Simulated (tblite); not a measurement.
# Geometry relaxation of C₂H₆GeO₂ (part 1 of 2)

The run: geometry relaxation of C₂H₆GeO₂, multiplicity 3, SMILES CO[C][O][GeH3]. Method and program: GFN2-xTB geometry optimisation, gas phase (tblite 0.8.0).

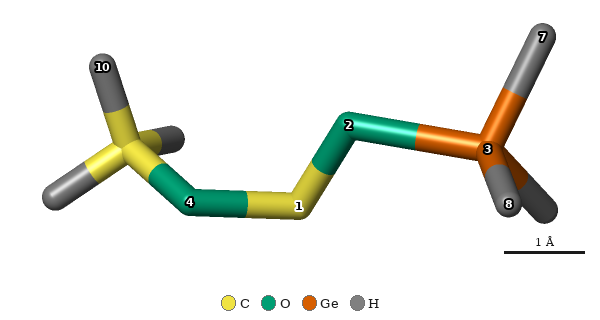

Figure 1. The starting structure (stick view, seen at a tilt; atoms are numbered from 1 in the order of the input). Sticks mark near contacts.

### Input
```
{"job": {"kind": "relax", "xc": "GFN2-xTB", "basis": "xTB"}, "charge": 0, "multiplicity": 3}
C     -0.147329    -0.566135    -0.043910
O      0.631387     0.247048     0.745264
Ge     2.387776     0.105522     0.430435
O     -1.326853    -0.823081     0.673340
C     -2.353281    -0.002601     0.346257
H      2.721564    -0.140166    -1.061186
H      3.018448     1.491527     0.797124
H      3.086476    -0.937118     1.329229
H     -3.258647    -0.652055     0.233612
H     -2.596178     0.792576     1.075994
H     -2.163240     0.482942    -0.637530
```

The first line tells a small driver script what to run in tblite; the rest is the geometry in Å.

Machine: 1 CPU thread, shared host.

Launched with:
```bash
OMP_NUM_THREADS=1 python <driver script> task.json out
```

### The program's output
```
step      E/eV     max force
  0    -468.41231    3.353
  1    -468.73370    1.643
  2    -468.87896    1.150
  3    -468.97197    0.589
  4    -469.00177    0.379
  5    -469.02017    0.301
  6    -469.03017    0.347
  7    -469.03960    0.292
  8    -469.04400    0.142
  9    -469.04536    0.074
 10    -469.04602    0.079
 11    -469.04681    0.081
 12    -469.04765    0.090
 13    -469.04841    0.067
 14    -469.04896    0.068
 15    -469.04939    0.053
 16    -469.04987    0.065
 17    -469.05045    0.084
 18    -469.05114    0.082
 19    -469.05186    0.081
 20    -469.05263    0.092
 21    -469.05355    0.098
 22    -469.05473    0.097
 23    -469.05598    0.099
 24    -469.05700    0.096
 25    -469.05770    0.067
 26    -469.05825    0.069
 27    -469.05884    0.076
 28    -469.05944    0.077
 29    -469.05998    0.065
 30    -469.06049    0.068
 31    -469.06101    0.084
 32    -469.06144    0.068
 33    -469.06170    0.042
 34    -469.06188    0.032
 35    -469.06209    0.044
 36    -469.06244    0.068
 37    -469.06296    0.084
 38    -469.06360    0.070
 39    -469.06432    0.098
 40    -469.06524    0.120
 41    -469.06651    0.129
 42    -469.06812    0.128
 43    -469.06978    0.091
 44    -469.07111    0.091
 45    -469.07212    0.089
 46    -469.07326    0.120
 47    -469.07466    0.127
 48    -469.06612    0.383
 49    -469.07617    0.091
 50    -469.07677    0.069
 51    -469.07786    0.113
 52    -469.07850    0.077
 53    -469.08068    0.083
 54    -469.08390    0.133
 55    -469.08568    0.302
 56    -469.08838    0.166
 57    -469.09030    0.135
 58    -469.09121    0.482
 59    -469.09660    0.127
 60    -469.09862    0.143
 61    -469.10157    0.403
 62    -469.10716    0.117
 63    -469.11029    0.095
 64    -469.11568    0.294
 65    -469.11844    0.125
 66    -469.12028    0.118
 67    -469.12343    0.289
 68    -469.12606    0.083
 69    -469.12708    0.083
 70    -469.12885    0.133
 71    -469.12966    0.101
 72    -469.13101    0.086
 73    -469.13237    0.091
 74    -469.13383    0.069
 75    -469.13459    0.050
 76    -469.13491    0.061
 77    -469.13512    0.041
 78    -469.13530    0.036
 79    -469.13563    0.035
 80    -469.13596    0.040
 81    -469.13645    0.054
 82    -469.13714    0.069
 83    -469.13802    0.086
 84    -469.13891    0.067
 85    -469.13954    0.054
 86    -469.13972    0.080
 87    -469.14000    0.049
 88    -469.14025    0.030
 89    -469.14041    0.036
 90    -469.14067    0.048
 91    -469.14095    0.062
 92    -469.14153    0.084
 93    -469.14233    0.082
 94    -469.14332    0.063
 95    -469.14388    0.057
 96    -469.14419    0.056
 97    -469.14441    0.034
 98    -469.14456    0.034
 99    -469.14466    0.028
100    -469.14478    0.029
101    -469.14492    0.040
102    -469.14514    0.047
103    -469.14547    0.057
104    -469.14604    0.064
105    -469.14702    0.067
106    -469.14858    0.085
107    -469.15051    0.126
108    -469.15254    0.218
109    -469.14850    0.445
110    -469.15305    0.267
111    -469.15421    0.196
112    -469.15848    0.101
113    -469.16060    0.138
114    -469.16239    0.208
115    -469.16569    0.131
116    -469.16665    0.123
117    -469.16766    0.110
118    -469.16833    0.073
119    -469.16901    0.092
120    -469.16971    0.074
121    -469.17013    0.106
122    -469.17059    0.070
123    -469.17106    0.065
124    -469.17145    0.049
125    -469.17182    0.069
126    -469.17219    0.053
127    -469.17266    0.059
128    -469.17345    0.065
129    -469.17457    0.092
130    -469.17584    0.100
131    -469.17616    0.173
132    -469.17781    0.071
133    -469.17851    0.045
134    -469.17940    0.061
135    -469.17988    0.036
136    -469.18028    0.040
137    -469.18051    0.046
138    -469.18081    0.047
139    -469.18111    0.042
140    -469.18131    0.053
141    -469.18093    0.079
142    -469.18166    0.047
143    -469.18181    0.037
144    -469.18225    0.033
145    -469.18241    0.035
146    -469.18261    0.030
147    -469.18276    0.035
148    -469.18289    0.034
149    -469.18302    0.033
150    -469.18325    0.050
151    -469.18361    0.067
152    -469.18407    0.067
153    -469.18482    0.071
154    -469.18583    0.072
155    -469.18684    0.072
156    -469.18782    0.102
157    -469.18735    0.187
158    -469.18917    0.074
159    -469.18968    0.048
160    -469.19052    0.051
161    -469.19100    0.066
162    -469.19138    0.050
163    -469.19162    0.038
164    -469.19175    0.025
165    -469.19186    0.029
166    -469.19194    0.026
167    -469.19202    0.024
168    -469.19211    0.025
169    -469.19218    0.027
170    -469.19226    0.028
171    -469.19232    0.024
172    -469.19239    0.017
173    -469.19246    0.020
174    -469.19253    0.029
175    -469.19258    0.027
176    -469.19261    0.021
177    -469.19263    0.011
178    -469.19264    0.010
179    -469.19265    0.005
```

### Trajectory as extended XYZ (Å, eV, eV/Å), 27 frames, from step=0 to step=179
```
11
Properties=species:S:1:pos:R:3:forces:R:3 step=0 energy=-468.41231
C    -0.1473   -0.5661   -0.0439   -1.1690   0.4640   3.1080
O     0.6314    0.2470    0.7453    1.0170  -0.3590  -1.5250
Ge    2.3878    0.1055    0.4304    1.1620   0.5910   0.1200
O    -1.3269   -0.8231    0.6733    2.2590  -1.0390  -1.1240
C    -2.3533   -0.0026    0.3463   -2.3820   0.6060  -1.2330
H     2.7216   -0.1402   -1.0612   -0.3820  -0.0350   0.5210
H     3.0184    1.4915    0.7971   -0.5170  -0.5580  -0.0980
H     3.0865   -0.9371    1.3292   -0.4380   0.1460  -0.3240
H    -3.2586   -0.6521    0.2336    0.2820   0.5290   0.0810
H    -2.5962    0.7926    1.0760    0.4140  -0.3160   0.0060
H    -2.1632    0.4829   -0.6375   -0.2460  -0.0290   0.4680
11
Properties=species:S:1:pos:R:3:forces:R:3 step=7 energy=-469.03960
C    -0.1296   -0.5779    0.1195   -0.0260  -0.0260   0.0850
O     0.7529    0.2960    0.6574   -0.0620  -0.0330  -0.0530
Ge    2.5073    0.1308    0.4245   -0.1070   0.1550   0.0690
O    -1.3261   -0.8635    0.6388    0.2860  -0.0430   0.0440
C    -2.4224   -0.0025    0.3001   -0.1670   0.1360  -0.0850
H     2.6929   -0.1573   -1.0250    0.0730  -0.0650  -0.0970
H     2.9673    1.4951    0.8092   -0.0370   0.0130   0.0250
H     3.0478   -0.9520    1.3013    0.0040  -0.1190   0.0010
H    -3.3177   -0.6267    0.2246    0.1330   0.1140   0.0040
H    -2.5518    0.7499    1.0859    0.0180  -0.0800  -0.0370
H    -2.2206    0.5065   -0.6476   -0.1150  -0.0530   0.0440
11
Properties=species:S:1:pos:R:3:forces:R:3 step=14 energy=-469.04896
C    -0.1189   -0.5937    0.1315   -0.0130  -0.0040  -0.0150
O     0.7497    0.3067    0.6423   -0.0260   0.0070  -0.0210
Ge    2.4988    0.1424    0.4264    0.0360   0.0050  -0.0040
O    -1.3143   -0.8594    0.6479    0.0140   0.0260   0.0040
C    -2.4190    0.0052    0.2979   -0.0410  -0.0110  -0.0060
H     2.7169   -0.1695   -1.0220    0.0300   0.0190  -0.0210
H     2.9505    1.5058    0.8217   -0.0190  -0.0030   0.0140
H     3.0323   -0.9700    1.2817   -0.0280  -0.0220   0.0120
H    -3.3053   -0.6224    0.2291   -0.0210  -0.0160   0.0320
H    -2.5466    0.7482    1.0890    0.0240   0.0090  -0.0460
H    -2.2441    0.5052   -0.6570    0.0440  -0.0100   0.0510
11
Properties=species:S:1:pos:R:3:forces:R:3 step=21 energy=-469.05355
C    -0.1233   -0.5987    0.1253   -0.0050  -0.0390  -0.0310
O     0.7479    0.3182    0.5955   -0.0510   0.0120  -0.0230
Ge    2.4972    0.1455    0.4217    0.0800  -0.0330  -0.0120
O    -1.3086   -0.8543    0.6690   -0.0300   0.0580  -0.0060
C    -2.4184    0.0012    0.3053    0.0370   0.0060   0.0220
H     2.7714   -0.1543   -1.0250   -0.0020   0.0510   0.0270
H     2.9208    1.5101    0.8482    0.0150  -0.0420   0.0030
H     2.9863   -0.9974    1.2687   -0.0130   0.0360   0.0100
H    -3.3044   -0.6312    0.2603    0.0200   0.0630  -0.0160
H    -2.5354    0.7691    1.0728   -0.0130  -0.0230   0.0370
H    -2.2334    0.4902   -0.6532   -0.0380  -0.0890  -0.0110
11
Properties=species:S:1:pos:R:3:forces:R:3 step=28 energy=-469.05944
C    -0.1329   -0.6167    0.1044   -0.0200   0.0090  -0.0020
O     0.7426    0.3287    0.4993    0.0140  -0.0160  -0.0300
Ge    2.4999    0.1427    0.4155   -0.0190  -0.0230  -0.0080
O    -1.3004   -0.8357    0.7035   -0.0360  -0.0360   0.0120
C    -2.4150    0.0022    0.3230    0.0490  -0.0360   0.0010
H     2.8520   -0.1024   -1.0224    0.0050   0.0010   0.0070
H     2.8970    1.4936    0.8915    0.0480   0.0320   0.0290
H     2.9195   -1.0219    1.2637    0.0240   0.0100   0.0070
H    -3.3058   -0.6229    0.3053   -0.0020  -0.0050   0.0330
H    -2.5212    0.7956    1.0656   -0.0110   0.0120  -0.0270
H    -2.2358    0.4354   -0.6608   -0.0520   0.0510  -0.0230
11
Properties=species:S:1:pos:R:3:forces:R:3 step=35 energy=-469.06209
C    -0.1436   -0.6311    0.0887    0.0170   0.0280  -0.0210
O     0.7385    0.3247    0.4389    0.0430  -0.0090   0.0090
Ge    2.5022    0.1443    0.4159   -0.0290  -0.0220  -0.0030
O    -1.3022   -0.8313    0.7135    0.0030   0.0050  -0.0200
C    -2.4174    0.0006    0.3292   -0.0010  -0.0050   0.0090
H     2.8950   -0.0758   -1.0153    0.0130  -0.0120   0.0080
H     2.9078    1.4845    0.9229   -0.0130   0.0200   0.0080
H     2.9029   -1.0262    1.2651    0.0170  -0.0010  -0.0010
H    -3.3079   -0.6237    0.3439   -0.0370  -0.0100   0.0140
H    -2.5137    0.8132    1.0511    0.0000   0.0190   0.0260
H    -2.2615    0.4194   -0.6653   -0.0130  -0.0140  -0.0280
11
Properties=species:S:1:pos:R:3:forces:R:3 step=42 energy=-469.06812
C    -0.1626   -0.5987    0.0087   -0.0290   0.0140   0.0270
O     0.7648    0.3038    0.3732   -0.0990   0.0300  -0.0050
Ge    2.5242    0.1366    0.4262    0.0760   0.0480   0.0250
O    -1.3004   -0.8143    0.6736    0.0620  -0.0060  -0.0320
C    -2.4431   -0.0001    0.3418   -0.0790   0.0470  -0.0230
H     2.9934   -0.0661   -0.9856   -0.0060   0.0270   0.0090
H     2.8927    1.4795    0.9795   -0.0590  -0.0970  -0.0590
H     2.9293   -1.0356    1.2707    0.0060  -0.0280   0.0390
H    -3.3339   -0.6209    0.4539    0.0990   0.0100  -0.0020
H    -2.4985    0.8476    1.0321    0.0580  -0.0340  -0.0580
H    -2.3658    0.3665   -0.6855   -0.0290  -0.0120   0.0800
11
Properties=species:S:1:pos:R:3:forces:R:3 step=49 energy=-469.07617
C    -0.1932   -0.5520   -0.1005    0.0250  -0.0200  -0.0650
O     0.7759    0.3035    0.2334    0.0380   0.0170  -0.0070
Ge    2.5418    0.1138    0.4364   -0.0370  -0.0100   0.0550
O    -1.2874   -0.7902    0.6283   -0.0020   0.0020  -0.0120
C    -2.4648    0.0018    0.3654    0.0800  -0.0370   0.0200
H     3.1576   -0.0116   -0.9267   -0.0590  -0.0100  -0.0090
H     2.8289    1.4405    1.0527    0.0060   0.0280   0.0090
H     2.9206   -1.0714    1.2843   -0.0360   0.0060  -0.0030
H    -3.3189   -0.6179    0.6251   -0.0430  -0.0060   0.0610
H    -2.4470    0.9055    0.9778    0.0220   0.0060   0.0100
H    -2.5134    0.2765   -0.6877    0.0070   0.0250  -0.0590
11
Properties=species:S:1:pos:R:3:forces:R:3 step=56 energy=-469.08838
C    -0.1961   -0.5065   -0.2373   -0.0700   0.0140  -0.0140
O     0.7777    0.3252    0.1029    0.0640  -0.0270   0.0420
Ge    2.5295    0.0973    0.4801   -0.0760   0.0110  -0.1470
O    -1.2551   -0.7983    0.5304    0.0220  -0.0260  -0.0100
C    -2.4454   -0.0046    0.3828    0.0540   0.0270   0.0450
H     3.2018    0.0216   -0.8615    0.0120  -0.0460   0.0530
H     2.7606    1.4253    1.1122    0.0530   0.0380   0.0880
H     2.8664   -1.1142    1.3151   -0.0470   0.0690  -0.0110
H    -3.2490   -0.5926    0.8178   -0.0680  -0.0160  -0.0400
H    -2.3535    0.9441    0.9174    0.1140   0.0010   0.0170
H    -2.6369    0.2012   -0.6712   -0.0590  -0.0460  -0.0220
11
Properties=species:S:1:pos:R:3:forces:R:3 step=63 energy=-469.11029
C    -0.2092   -0.4794   -0.3711   -0.0170  -0.0630  -0.0090
O     0.7692    0.3519   -0.0583   -0.0140   0.0450   0.0600
Ge    2.4757    0.1114    0.4908    0.0400   0.0010  -0.0110
O    -1.2163   -0.8253    0.4450    0.0450  -0.0460  -0.0540
C    -2.3971   -0.0119    0.4128   -0.0380   0.0080  -0.0330
H     3.2601    0.0481   -0.7839    0.0580   0.0020   0.0220
H     2.6953    1.4056    1.2168   -0.0110  -0.0690  -0.0270
H     2.7051   -1.1308    1.3174   -0.0430   0.0840  -0.0150
H    -3.1477   -0.5476    0.9920    0.0210   0.0660   0.0230
H    -2.1945    0.9722    0.8471   -0.0310  -0.0640  -0.0270
H    -2.7404    0.1042   -0.6200   -0.0110   0.0370   0.0720
11
Properties=species:S:1:pos:R:3:forces:R:3 step=70 energy=-469.12885
C    -0.2087   -0.4467   -0.5301   -0.0250   0.0120   0.0220
O     0.7347    0.4087   -0.1676    0.0230  -0.0600  -0.0330
Ge    2.4014    0.1239    0.4954    0.0250   0.0040   0.0650
O    -1.1817   -0.8925    0.2772   -0.0680   0.0700  -0.0160
C    -2.3237   -0.0296    0.4347   -0.0040   0.0220   0.0230
H     3.3286    0.0546   -0.6773    0.0030   0.0090  -0.0070
H     2.5904    1.3699    1.2986    0.0050   0.0460  -0.0280
H     2.4854   -1.1247    1.3220   -0.0200  -0.0280   0.0010
H    -2.9579   -0.4784    1.2006    0.0710  -0.0200  -0.1100
H    -2.0053    0.9679    0.7501    0.0090  -0.0390  -0.0110
H    -2.8629    0.0454   -0.5150   -0.0200  -0.0150   0.0930
```

The GFN2-xTB geometry optimisation behind this (11 atoms in its input) took 2.6 s of wall time on one thread of Arm Neoverse V1. The machine was shared, so the time is rough.
